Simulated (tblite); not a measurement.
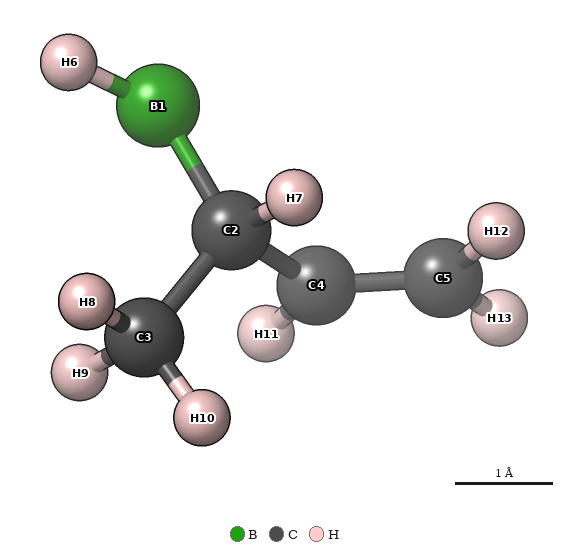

**Figure 1.** The structure as given in the input (ball-and-stick view, seen at a tilt; atoms are numbered from 1 in the order of the input). Bond lengths as drawn: B–C 1.56 Å, B–H 1.16 Å, C–C 1.32 to 1.54 Å and C–H 1.08 to 1.10 Å.

# C4H8B: geometry relaxation

- system: C4H8B, multiplicity 2, SMILES [BH]C(C)C=C
- method: IPEA1-xTB, R-SCC, ALPB solvent hexadecane (tblite 0.8.0)

The geometry comes from this level: GFN2-xTB.

Log:
```
Step[ FC]     Time          Energy          fmax
BFGSLineSearch:    0[  0] 19:27:19     -423.006578       0.9766
BFGSLineSearch:    1[  2] 19:27:19     -423.023784       0.4371
BFGSLineSearch:    2[  4] 19:27:19     -423.029704       0.4086
BFGSLineSearch:    3[  6] 19:27:19     -423.032679       0.2713
BFGSLineSearch:    4[  8] 19:27:19     -423.038367       0.3072
BFGSLineSearch:    5[ 10] 19:27:19     -423.043416       0.2624
BFGSLineSearch:    6[ 12] 19:27:19     -423.046043       0.1074
BFGSLineSearch:    7[ 14] 19:27:19     -423.047494       0.1526
BFGSLineSearch:    8[ 16] 19:27:19     -423.049960       0.1324
BFGSLineSearch:    9[ 18] 19:27:19     -423.050518       0.0839
BFGSLineSearch:   10[ 19] 19:27:19     -423.052083       0.1222
BFGSLineSearch:   11[ 21] 19:27:19     -423.053010       0.0992
BFGSLineSearch:   12[ 23] 19:27:20     -423.054078       0.1735
BFGSLineSearch:   13[ 25] 19:27:20     -423.056028       0.1167
BFGSLineSearch:   14[ 27] 19:27:20     -423.057764       0.1740
BFGSLineSearch:   15[ 29] 19:27:20     -423.059055       0.1329
BFGSLineSearch:   16[ 31] 19:27:20     -423.059678       0.1276
BFGSLineSearch:   17[ 33] 19:27:20     -423.060102       0.1261
BFGSLineSearch:   18[ 35] 19:27:20     -423.060384       0.0331
converged: True after 18 steps
Energy: -15.547182 Eh
Dipole: 2.1689 D
Charges: [-0.0529 -0.0331 -0.0477 -0.0311 -0.065  -0.0498  0.0739  0.0398  0.0343
  0.0376  0.0347  0.0292  0.0301]
Final positions (angstrom):
B     -0.084766     1.220542     1.550955
C     -0.133969     0.151093     0.434985
C     -1.542189    -0.307044    -0.028050
C      0.786792     0.270198    -0.748699
C      1.944054    -0.362124    -0.871313
H     -0.931827     1.305730     2.380825
H      0.268389    -0.660672     1.095677
H     -2.189329    -0.503530     0.828282
H     -2.008731     0.456665    -0.648901
H     -1.447018    -1.223977    -0.611529
H      0.429522     0.927357    -1.533725
H      2.333827    -1.019623    -0.105183
H      2.575246    -0.254614    -1.743344
largest displacement 0.1746 angstrom
```

Trajectory as extended XYZ (Å, eV, eV/Å), 8 of the 19 frames kept, from step=0 to step=18:
```
13
Properties=species:S:1:pos:R:3:forces:R:3 step=0 energy=-423.00658
B    -0.1222    1.2527    1.4969    0.8425  -0.1376  -0.4744
C    -0.1231    0.0711    0.4788   -0.0925   0.3475  -0.0799
C    -1.5287   -0.3331   -0.0171   -0.2788   0.0200  -0.0352
C     0.7870    0.2543   -0.7034   -0.0566   0.2065  -0.1939
C     1.9428   -0.3597   -0.8747    0.0451  -0.1075   0.0922
H    -0.9290    1.4647    2.3086   -0.6725   0.0103   0.5283
H     0.2740   -0.7696    1.0717    0.0634  -0.1481   0.2595
H    -2.1862   -0.5429    0.8233   -0.1237  -0.0798   0.1247
H    -1.9669    0.4714   -0.6040   -0.0602   0.0537  -0.0906
H    -1.4687   -1.2217   -0.6441    0.0828  -0.0874  -0.0155
H     0.4316    0.9580   -1.4457   -0.0833   0.0738  -0.0486
H     2.3240   -1.0670   -0.1554    0.1827  -0.1144   0.0799
H     2.5653   -0.1781   -1.7349    0.1510  -0.0370  -0.1467
13
Properties=species:S:1:pos:R:3:forces:R:3 step=3 energy=-423.03268
B    -0.0965    1.2547    1.5022   -0.0001  -0.2320   0.0281
C    -0.1258    0.0768    0.4724   -0.0188   0.2402   0.1247
C    -1.5411   -0.3326   -0.0180    0.0418   0.0505   0.0351
C     0.7877    0.2601   -0.7119    0.1704  -0.1354  -0.0437
C     1.9471   -0.3634   -0.8745   -0.1974   0.0991   0.0386
H    -0.9444    1.4584    2.3150    0.0378  -0.0824  -0.0922
H     0.2727   -0.7663    1.0812   -0.0590   0.1352  -0.0013
H    -2.1940   -0.5476    0.8295   -0.0225  -0.0051  -0.0491
H    -1.9732    0.4741   -0.6102   -0.0753  -0.0657  -0.0008
H    -1.4641   -1.2247   -0.6429   -0.0062   0.0247   0.0500
H     0.4262    0.9648   -1.4523    0.0216  -0.0117  -0.0241
H     2.3341   -1.0715   -0.1525    0.0317   0.0462  -0.0459
H     2.5714   -0.1829   -1.7379    0.0761  -0.0635  -0.0194
13
Properties=species:S:1:pos:R:3:forces:R:3 step=5 energy=-423.04342
B    -0.0780    1.2357    1.5235    0.0225  -0.0297   0.0665
C    -0.1284    0.0999    0.4690   -0.0483  -0.1718  -0.0905
C    -1.5455   -0.3264   -0.0143    0.0429   0.0263  -0.0741
C     0.7883    0.2591   -0.7179    0.0542   0.0742  -0.0958
C     1.9481   -0.3620   -0.8789   -0.0632  -0.1094   0.2299
H    -0.9487    1.4409    2.3043   -0.0357  -0.0172   0.0608
H     0.2630   -0.7426    1.0891   -0.0185   0.1327  -0.0102
H    -2.2033   -0.5516    0.8280    0.0682   0.0677  -0.0293
H    -1.9891    0.4681   -0.6158   -0.0380  -0.0583   0.0444
H    -1.4600   -1.2225   -0.6341    0.0173   0.0478   0.0546
H     0.4261    0.9670   -1.4603    0.0842  -0.1312   0.0454
H     2.3460   -1.0688   -0.1555   -0.1049   0.1495  -0.0905
H     2.5816   -0.1968   -1.7372    0.0191   0.0192  -0.1113
13
Properties=species:S:1:pos:R:3:forces:R:3 step=8 energy=-423.04996
B    -0.0712    1.2143    1.5426   -0.0007   0.0085  -0.0225
C    -0.1322    0.1093    0.4570    0.0226   0.0119   0.0552
C    -1.5458   -0.3219   -0.0208    0.0350   0.0130  -0.0096
C     0.7931    0.2601   -0.7216   -0.0549   0.0692  -0.0986
C     1.9504   -0.3639   -0.8779   -0.0588   0.0526  -0.0203
H    -0.9533    1.4260    2.3097   -0.0121  -0.0430   0.0593
H     0.2600   -0.7191    1.0981   -0.0192   0.0335  -0.0409
H    -2.1951   -0.5402    0.8278    0.0093  -0.0005   0.0313
H    -2.0076    0.4639   -0.6186    0.0362  -0.0300  -0.0263
H    -1.4541   -1.2239   -0.6284   -0.0322   0.0155  -0.0123
H     0.4358    0.9572   -1.4737    0.0268  -0.0536   0.0067
H     2.3415   -1.0593   -0.1502    0.0531  -0.0559   0.0739
H     2.5785   -0.2025   -1.7439   -0.0051  -0.0211   0.0041
13
Properties=species:S:1:pos:R:3:forces:R:3 step=10 energy=-423.05208
B    -0.0723    1.2104    1.5499   -0.0188   0.0594   0.0014
C    -0.1313    0.1174    0.4543   -0.0542   0.0754  -0.0795
C    -1.5425   -0.3200   -0.0210   -0.0316   0.0332  -0.1009
C     0.7906    0.2623   -0.7272    0.0489   0.0209  -0.0332
C     1.9484   -0.3639   -0.8749   -0.0046   0.0095  -0.0295
H    -0.9547    1.4115    2.3218    0.0240  -0.0595   0.0252
H     0.2582   -0.7077    1.0961    0.0536  -0.0674   0.0334
H    -2.1868   -0.5338    0.8310   -0.0470  -0.0209   0.0492
H    -2.0086    0.4591   -0.6254    0.0474  -0.0084   0.0197
H    -1.4568   -1.2229   -0.6292    0.0136   0.0076   0.0384
H     0.4395    0.9524   -1.4883   -0.0097  -0.0482   0.0380
H     2.3425   -1.0566   -0.1419   -0.0116   0.0422  -0.0122
H     2.5740   -0.2082   -1.7452   -0.0098  -0.0438   0.0498
13
Properties=species:S:1:pos:R:3:forces:R:3 step=13 energy=-423.05603
B    -0.0793    1.2130    1.5556   -0.0525   0.0503   0.0336
C    -0.1333    0.1395    0.4432   -0.0768  -0.0371  -0.0265
C    -1.5446   -0.3127   -0.0261    0.0587   0.0004   0.0263
C     0.7909    0.2698   -0.7349   -0.0214  -0.0015  -0.0897
C     1.9443   -0.3644   -0.8728    0.0537  -0.0035   0.0088
H    -0.9503    1.3620    2.3550    0.0736  -0.0517  -0.0335
H     0.2621   -0.6831    1.0893    0.0245  -0.0266   0.0593
H    -2.1795   -0.5234    0.8375   -0.0300   0.0493  -0.1014
H    -2.0068    0.4591   -0.6415   -0.0238  -0.0265   0.0540
H    -1.4555   -1.2245   -0.6211    0.0210   0.0333   0.0379
H     0.4399    0.9361   -1.5149   -0.0433   0.0334   0.0103
H     2.3405   -1.0387   -0.1263   -0.0029  -0.0194   0.0598
H     2.5717   -0.2330   -1.7433    0.0192  -0.0003  -0.0391
13
Properties=species:S:1:pos:R:3:forces:R:3 step=15 energy=-423.05906
B    -0.0863    1.2181    1.5541   -0.0467   0.0269   0.0635
C    -0.1342    0.1515    0.4353   -0.0145  -0.0281  -0.0194
C    -1.5439   -0.3067   -0.0285    0.1303  -0.0100   0.0237
C     0.7893    0.2720   -0.7464    0.0003  -0.0172  -0.0259
C     1.9453   -0.3633   -0.8709    0.0111  -0.0040  -0.0052
H    -0.9411    1.3185    2.3801    0.0947  -0.0315  -0.0797
H     0.2670   -0.6647    1.0900   -0.0042   0.0034   0.0322
H    -2.1818   -0.5101    0.8304   -0.0817   0.0163   0.0507
H    -2.0090    0.4581   -0.6465   -0.0349   0.0310  -0.0433
H    -1.4499   -1.2240   -0.6104    0.0053  -0.0244  -0.0442
H     0.4331    0.9292   -1.5329    0.0015  -0.0161   0.0284
H     2.3375   -1.0259   -0.1084   -0.0334   0.0474  -0.0324
H     2.5742   -0.2525   -1.7458   -0.0280   0.0064   0.0517
13
Properties=species:S:1:pos:R:3:forces:R:3 step=18 energy=-423.06038
B    -0.0848    1.2205    1.5510    0.0220  -0.0096  -0.0138
C    -0.1340    0.1511    0.4350    0.0035   0.0038  -0.0110
C    -1.5422   -0.3070   -0.0280   -0.0090   0.0098   0.0108
C     0.7868    0.2702   -0.7487    0.0013  -0.0059   0.0026
C     1.9441   -0.3621   -0.8713   -0.0068  -0.0006   0.0118
H    -0.9318    1.3057    2.3808    0.0050   0.0029   0.0200
H     0.2684   -0.6607    1.0957   -0.0078   0.0063   0.0038
H    -2.1893   -0.5035    0.8283    0.0098  -0.0095  -0.0038
H    -2.0087    0.4567   -0.6489    0.0166   0.0063  -0.0279
H    -1.4470   -1.2240   -0.6115   -0.0143  -0.0150   0.0016
H     0.4295    0.9274   -1.5337   -0.0141  -0.0046  -0.0045
H     2.3338   -1.0196   -0.1052    0.0014  -0.0042   0.0073
H     2.5753   -0.2546   -1.7433   -0.0077   0.0204   0.0033
```

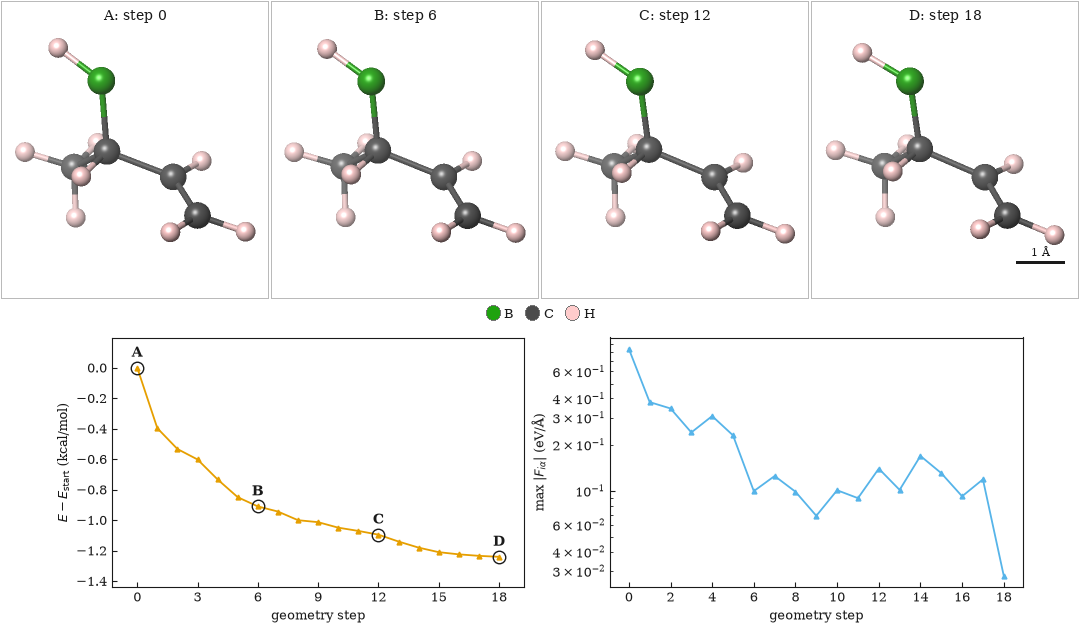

**Figure 2.** Frames of the relaxation (ball-and-stick view, seen at a tilt) above the curves, on which the letters mark them (steps are counted from 0).

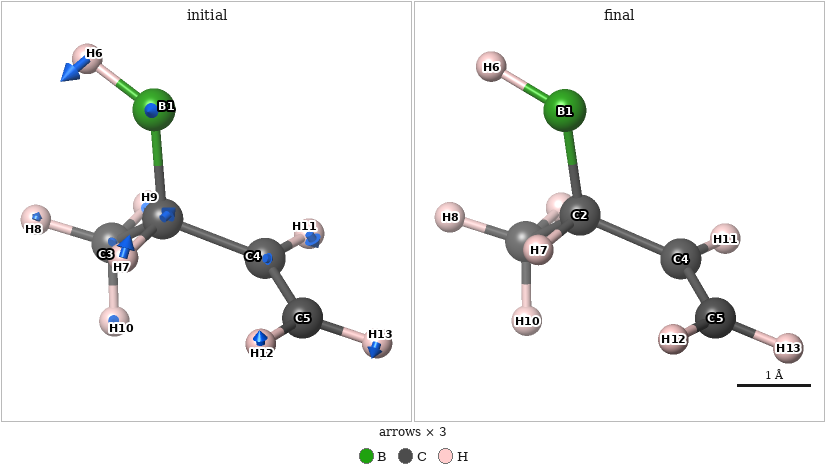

**Figure 3.** Before (left) and after (right) the relaxation, at one scale (ball-and-stick view, seen at a tilt). The blue arrows give the displacements, magnified 3 times. Over 18 geometry steps the energy falls by 1.24 kcal/mol. Largest force component: 0.84 eV/Å at the start, 0.028 eV/Å at the end. The largest move after the best rigid fit is that of H6, 0.17 Å. By element the largest moves are H 0.17 Å, C 0.09 Å, B 0.07 Å. Among the contacts that change: B1–H6 1.164 → 1.189 Å, C2–H7 1.103 → 1.121 Å, B1–C2 1.560 → 1.546 Å, C2–C3 1.544 → 1.552 Å. Among the angles that change: B1–C2–H7 103.1° → 93.7°, B1–C2–C4 114.9° → 119.6°, C2–B1–H6 126.4° → 122.0°. (Atoms are counted from 1 in the order of the input.)

This output came from the following input.

Input file (run.py):
```python
import json
import numpy as np
from ase.io import read
from tblite.ase import TBLite
from ase.units import Hartree
from ase.units import Debye
from ase.optimize import BFGSLineSearch

molecule = read("molecule.xyz")
start = molecule.get_positions()

molecule.calc = TBLite(
    method="IPEA1-xTB",
    multiplicity=2,
    solvation=("alpb", "hexadecane"),
    verbosity=0,
)
opt = BFGSLineSearch(molecule, trajectory="opt.traj", logfile="-")
done = opt.run(fmax=0.05, steps=300)
print("converged:", done, "after", opt.nsteps, "steps")
print(f"Energy: {molecule.get_potential_energy() / Hartree:.6f} Eh")
print(f"Dipole: {np.linalg.norm(molecule.get_dipole_moment()) / Debye:.4f} D")
print("Charges:", np.round(molecule.get_charges(), 4))
print("Final positions (angstrom):")
for a in molecule:
    print(f"{a.symbol:<2} {a.x:12.6f} {a.y:12.6f} {a.z:12.6f}")
print(f"largest displacement {np.linalg.norm(molecule.positions - start, axis=1).max():.4f} angstrom")
json.dump(dict(energy=molecule.get_potential_energy(), forces=molecule.get_forces().tolist(), dipole=molecule.get_dipole_moment().tolist(), charges=molecule.get_charges().tolist(),
               symbols=molecule.get_chemical_symbols(), start=start.tolist(), final=molecule.positions.tolist(), success=bool(done)), open("results.json", "w"))
```

File molecule.xyz:
```
13

B     -0.122180     1.252650     1.496910
C     -0.123090     0.071050     0.478790
C     -1.528670    -0.333110    -0.017100
C      0.786980     0.254340    -0.703410
C      1.942770    -0.359660    -0.874740
H     -0.928950     1.464690     2.308610
H      0.274010    -0.769610     1.071660
H     -2.186150    -0.542870     0.823330
H     -1.966890     0.471360    -0.603960
H     -1.468730    -1.221680    -0.644100
H      0.431640     0.957960    -1.445730
H      2.323960    -1.067040    -0.155420
H      2.565300    -0.178080    -1.734860
```

Run as:
```bash
python run.py
```

Key numbers:

```json
{"quantity": "outcome", "value": "converged"}
{"quantity": "total energy", "value": "−15.547182 hartree"}
{"quantity": "largest force", "value": "0.033 eV/Å"}
{"quantity": "dipole moment", "value": "2.17 D"}
{"quantity": "hardware", "value": "1 thread of Arm Neoverse V1, 24 GiB of memory available, shared host"}
{"quantity": "wall time", "value": "0.89 s"}
{"quantity": "peak memory", "value": "0.11 GiB"}
```

Settings chosen away from the usual ones: optimiser. The record of the run, not the program, notes: no spin polarisation.
